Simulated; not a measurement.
# One crystal, many levels of theory: PtSe2/PtSe2 (commensurate twisted bilayer), part 2 of 2

Aim: the gap of PtSe2/PtSe2 (commensurate twisted bilayer) at several levels of theory on one structure, with the time that each takes.

Density functionals, hybrids and G0W0, plane waves, PAW. Known limits of the many-body steps: finite bands, screening cutoff and k mesh; no spin-orbit coupling in G0W0; no spin polarisation.

So far. Step 3 (PBE+SOC on the 3×3×1 mesh): Over mesh and listed points the gap is 0.594 eV, in a supercell, where edges may be folded. PBE+SOC against PBE: 0.594 − 0.616 = −0.022 eV. Mesh, set of files and cutoff are the same, but the valence top lies at another k point, so this need not be the shift of one pair of states.

### 5. G0W0@PBE, 3×3×1 mesh, 1938 empty bands, screening to 52 eV, PAW set soft_1 files

G0W0 replaces the xc potential by a self-energy built once from the orbitals of the start. Levels are corrected in the window of bands that the input names, at points of the mesh.

This step: G0W0 on PBE, plane waves, PAW; PAW set soft_1.

input.yaml reads:

```yaml
crystal:
  lattice:
    - [9.8951099034, 0.0, 0.0]
    - [-4.9475549517, 8.5694165496, 0.0]
    - [0.0, 0.0, 39.8]
  atoms:
    - { symbol: Pt, position: [0.3824091769, 0.4769023565, 0.4288646079] }
    - { symbol: Pt, position: [0.5230976435, 0.9055068205, 0.4288646079] }
    - { symbol: Pt, position: [0.6666666667, 0.3333333333, 0.4286560227] }
    - { symbol: Pt, position: [0.8104351761, 0.7622944717, 0.429761595] }
    - { symbol: Pt, position: [0.9518592956, 0.1895648239, 0.429761595] }
    - { symbol: Pt, position: [0.0944931795, 0.6175908231, 0.4288646079] }
    - { symbol: Pt, position: [0.2377055283, 0.0481407044, 0.429761595] }
    - { symbol: Se, position: [0.5717596631, 0.716950954, 0.461373921] }
    - { symbol: Se, position: [0.7122009913, 0.1437143683, 0.461922575] }
    - { symbol: Se, position: [0.8562856317, 0.568486623, 0.461922575] }
    - { symbol: Se, position: [0.0, 0.0, 0.4631129058] }
    - { symbol: Se, position: [0.1451912909, 0.4282403369, 0.461373921] }
    - { symbol: Se, position: [0.283049046, 0.8548087091, 0.461373921] }
    - { symbol: Se, position: [0.431513377, 0.2877990087, 0.461922575] }
    - { symbol: Se, position: [0.6219462989, 0.5264398251, 0.3959872206] }
    - { symbol: Se, position: [0.7625148803, 0.9522027245, 0.3967676067] }
    - { symbol: Se, position: [0.9044935262, 0.3780537011, 0.3959872206] }
    - { symbol: Se, position: [0.0477972755, 0.8103121558, 0.3967676067] }
    - { symbol: Se, position: [0.1896878442, 0.2374851197, 0.3967676067] }
    - { symbol: Se, position: [0.3333333333, 0.6666666667, 0.3960204544] }
    - { symbol: Se, position: [0.4735601749, 0.0955064738, 0.3959872206] }
    - { symbol: Pt, position: [0.3333333333, 0.6666666667, 0.5712547657] }
    - { symbol: Pt, position: [0.6207466246, 0.0960133924, 0.5712561538] }
    - { symbol: Pt, position: [0.9039866076, 0.5247332322, 0.5712561538] }
    - { symbol: Pt, position: [0.1909327878, 0.9526494266, 0.570239539] }
    - { symbol: Pt, position: [0.4752667678, 0.3792533754, 0.5712561538] }
    - { symbol: Pt, position: [0.7617166388, 0.8090672122, 0.570239539] }
    - { symbol: Pt, position: [0.0473505734, 0.2382833612, 0.570239539] }
    - { symbol: Se, position: [0.5733953299, 0.8570528712, 0.6037355828] }
    - { symbol: Se, position: [0.8594644078, 0.2871937801, 0.6040127794] }
    - { symbol: Se, position: [0.1429471288, 0.7163424587, 0.6037355828] }
    - { symbol: Se, position: [0.4277293723, 0.1405355922, 0.6040127794] }
    - { symbol: Se, position: [0.7128062199, 0.5722706277, 0.6040127794] }
    - { symbol: Se, position: [0.0, 0.0, 0.6027402919] }
    - { symbol: Se, position: [0.2836575413, 0.4266046701, 0.6037355828] }
    - { symbol: Se, position: [0.5211983934, 0.61463018, 0.5387326581] }
    - { symbol: Se, position: [0.8088040975, 0.0473513527, 0.5375603505] }
    - { symbol: Se, position: [0.0934317865, 0.4788016066, 0.5387326581] }
    - { symbol: Se, position: [0.38536982, 0.9065682135, 0.5387326581] }
    - { symbol: Se, position: [0.6666666667, 0.3333333333, 0.5383963088] }
    - { symbol: Se, position: [0.9526486473, 0.7614527447, 0.5375603505] }
    - { symbol: Se, position: [0.2385472553, 0.1911959025, 0.5375603505] }
  periodic: [true, true, false]
kpoints:
  mp_grid: { grid: [3, 3, 1] }
hamiltonian:
  xc: pbe
  pseudopotentials: { kind: paw, paw: { folder: soft_1 } }
scf:
  occupations: { method: fixed }
  convergence: { dr2_threshold: 1.0e-10 }
gw:
  n_empty_bands: 1938
  ecut_chi: 52.0
  qp_bands: [v4, c4]
  qp_kpoints: band_edges
  screening: { model: contour_deformation }
```

Command:

```
dft run input.yaml --threads 32 --pin off --max-ram 82944MiB --backend cuda --events-out ev --progress --plain --runs-dir out --devices 1 --max-vram 78GiB
```

Numbers of over 12 decimals in the logs are rounded to 6 here.

Log:

```text
GPUs: using 1 of 1 available (devices: 1).
[...]
Crystal: 42 atoms, lattice volume = 3374.854 Å³
Basis set: ecut = 420 eV, 66145 PW (Γ)
Bands: 420, of which v1, the nominal top of the filled ones, is band 350 counted from 1 (349 counted from 0)
Symmetry: 3 space group operations
[...]
k-points: 3 of 9 (time reversal used)
[...]
0   354     -4.1441   -16.0999    -2.4106   -19.1419  0.7174    -3.4853    -3.5127  root
[...]
2   351     -4.4383   -16.3998    -2.1434   -19.1608  0.7260    -3.7962    -3.8207  root
     2   352     -4.4353   -16.3956    -2.1592   -19.1750  0.7258    -3.7899    -3.8150  root
     2   353     -4.4153   -16.3969    -2.1748   -19.1936  0.7255    -3.7677    -3.7934  root
     2   354     -3.9980   -16.1894    -2.6920   -19.5409  0.7108    -3.3021    -3.3385  root
[key lines of the parts left out:]
SCF converged after 21 iterations
Free energy (F): -328496.519932 eV
Fermi energy:    -5.099894 eV
```

Elapsed: 3.9 min, on 1 × NVIDIA GB200 (shared by 2 runs) with 32 threads of Arm Neoverse V2, shared host; peak memory 15 GiB; 7.2 min of CPU time.

This step gave:

```yaml
bands_summed: 2288
plane_waves_in_the_screening_matrix: 2825
g0w0_gap_over_the_corrected_points: 1.190 eV
k_of_the_valence_top: 0, 0.3333, 0
k_of_the_conduction_bottom: 0.3333, 0.3333, 0
starting_gap_on_the_mesh: 0.6616 eV
z_at_the_valence_top: 0.7171
z_at_the_conduction_bottom: 0.7260
least_direct_g0w0_gap_over_the_corrected_points: 1.291 eV
```

Over all 3 irreducible mesh points the G0W0 gap is 1.190 eV, in a supercell, where edges may be folded. The PBE gap of this run on the mesh is 0.662 eV. The two states that bound the G0W0 gap lie that far apart at the start, so the correction of the gap is 1.190 − 0.662 = +0.528 eV.

### 6. Gap and time by level

Each gap is the least one over the points named; times are wall times on shared hosts, not benchmarks. A G0W0 time includes the run's own self-consistent start. Runs with listed points see these and the mesh alone, so an edge that moves elsewhere is missed.

```tsv
level	mesh	files, cutoff	bands summed, screening	points	gap (eV)	valence top	conduction bottom	least direct gap (eV)	time
PBE	3×3×1	soft_1 PAW, 420 eV	-	mesh and path	0.616	(0.400, 0.000, 0.000)	(0.383, 0.233, 0.000)	0.703	30 s
PBE+SOC	3×3×1	soft_1 PAW, 420 eV	-	mesh and listed points	0.594	(0.233, 0.233, 0.000)	(0.383, 0.233, 0.000)	0.656	29 s
HSE06	3×3×1	soft_1 PAW, 420 eV	-	mesh and listed points	1.131	(0.000, 0.333, 0.000)	(0.383, 0.233, 0.000)	1.218	8.4 min
G0W0@PBE	3×3×1	soft_1 PAW, 420 eV	2288, 52 eV	all 3 irreducible mesh points	1.190	(0.000, 0.333, 0.000)	(0.333, 0.333, 0.000)	1.291	3.9 min
```

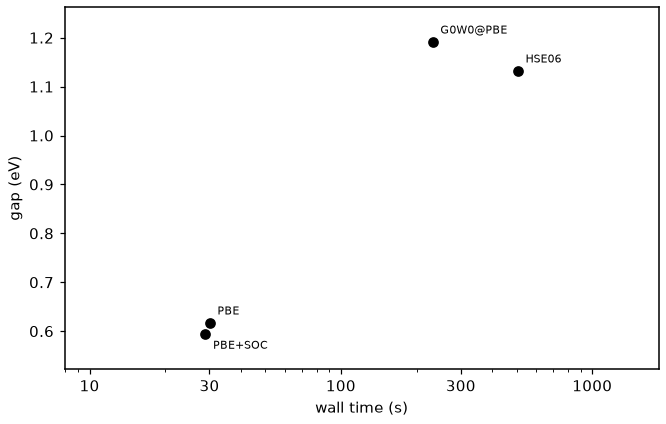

Gap against wall time for the runs shown as steps.

### 7. What came out

```json
{"PBE, over mesh and path": "0.616 eV", "PBE+SOC, over mesh and listed points": "0.594 eV", "HSE06, over mesh and listed points": "1.131 eV", "G0W0@PBE, over all 3 irreducible mesh points": "1.190 eV", "known limits": "finite bands, screening cutoff and k mesh; no spin-orbit coupling in G0W0; no spin polarisation"}
```

The rows run from 0.594 eV (PBE+SOC) to 1.190 eV (G0W0@PBE). They differ in the points over which the gap was sought as well as in level, so only pairs that share these are like for like. No two rows share mesh, files, cutoffs and edge points. G0W0@PBE moves the gap of its own start on the mesh by 1.190 − 0.662 = +0.528 eV, between the same two levels. No level off the mesh was corrected, so the G0W0 gap over the whole zone is not known from these runs. What spin-orbit coupling does to the G0W0 levels was not computed, so no sum with the G0W0 gap is formed. For G0W0@PBE: no second run with other bands and screening cutoff is shown, so the distance to the basis limit is not known. The G0W0 runs are scalar-relativistic. The runs have no spin polarisation, and the cell holds Pt; whether a magnetic state lies lower is not shown here. Where d states form a band edge, one-shot GW is known to depend on its start; the orbital character of the edges was not analysed here. No pair of G0W0 runs that differ in the mesh alone is shown (3×3×1 is a supercell whose nearest images lie 30 Å apart), so the error from the mesh is not known here. G0W0 is shown with one set of atomic data (soft_1 PAW), so the error from the files is not known here. Failed or unusable runs of this series, left out of the table: G0W0@HSE06 (3×3×1 mesh, soft_1 PAW files, 901 empty bands) was refused by the program for memory.

[Paths, hosts, dates, memory and timing lines, banners, echoed tables and standing remarks are left out of the program output.]

[Logs are printed without paths, hosts, clocks, repeated set-up lines and the standing remarks that a program may print on its own settings, such as how far it seeks lower states.]

[Runs of the session that timed out or met a known fault of the program may be left out.]

[Cells called generated may have been cut or substituted from an entry of the Crystallography Open Database or the Materials Project.]

[Hosts, paths, dates, database ids (printed as entryN), source tags and the programs' standing remarks are cut or masked in the printed files.]
